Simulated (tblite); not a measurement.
Run report: C5HF3O (charge −1), frequency calculation

The run: frequency calculation of C5HF3O, charge −1, multiplicity 2, SMILES [O-][C]1C=C1C(F)=C(F)F. Method and program: GFN2-xTB harmonic vibrations, gas phase (tblite 0.8.0).

It belongs to a series of runs on one base structure; here: electron added.

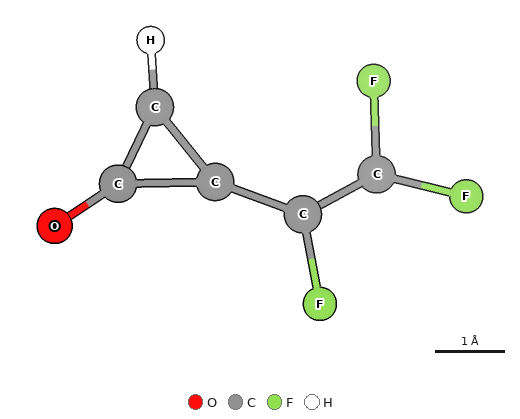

Figure 1. The structure as given in the input (ball-and-stick view, seen at an oblique angle). Bond lengths as drawn: C–C 1.36 to 1.46 Å, C–F 1.38 to 1.39 Å, C–H 1.07 Å and C–O 1.22 Å.

## Input
```
{"job": {"kind": "ir", "xc": "GFN2-xTB", "basis": "xTB"}, "charge": -1, "multiplicity": 2}
O      2.933781     1.128428    -0.439811
C      2.001649     0.408352    -0.134604
C      1.476196    -0.739268     0.416162
C      0.557038     0.194164    -0.114873
C     -0.749366     0.517797    -0.307417
F     -1.039675     1.688714    -0.991412
C     -1.864846    -0.329782    -0.131235
F     -1.738121    -1.372986     0.755941
F     -3.121057     0.206677     0.049733
H      1.553285    -1.697441     0.874988
```

The first line tells a small driver script what to run in tblite; the rest is the geometry in Å.

Run on 1 CPU thread, shared host.

Run as:
```bash
OMP_NUM_THREADS=1 python <driver script> task.json out
```

## Output
```
mode    cm-1     km/mol
  1      68.8      0.80
  2      86.0      5.71
  3      93.7      3.37
  4     188.3      0.11
  5     250.8      1.79
  6     287.2      7.50
  7     344.0     20.46
  8     400.7      2.01
  9     440.9     26.83
 10     455.1     17.71
 11     513.7     42.03
 12     528.7     17.07
 13     568.5     29.40
 14     644.8     76.40
 15     856.9    141.93
 16     889.1     22.00
 17     996.9    152.12
 18    1046.1    230.58
 19    1087.8     29.25
 20    1187.0    158.21
 21    1398.2     17.59
 22    1657.4    418.37
 23    2021.6    912.60
 24    3167.3     46.82
```

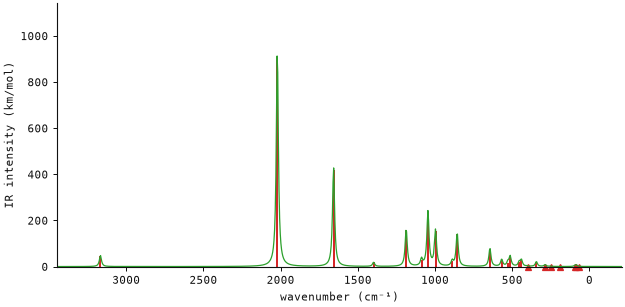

Figure 2. Harmonic infrared spectrum, unscaled: sticks (degenerate modes added up, dark ones marked on the axis) with a Lorentzian envelope of 16 cm⁻¹ full width, scaled to the tallest stick. 24 modes from 69 to 3167 cm⁻¹, none imaginary. The strongest line is at 2022 cm⁻¹ (913 km/mol).

## Key numbers

```tsv
quantity	value
outcome	converged
total energy	−804.7985 eV
zero-point energy	27.4180 kcal/mol
peak memory	0.18 GiB
```

The GFN2-xTB harmonic vibrations run behind this (10 atoms in its input) took 0.25 s on one thread of Arm Neoverse V1. The machine was shared with other jobs.
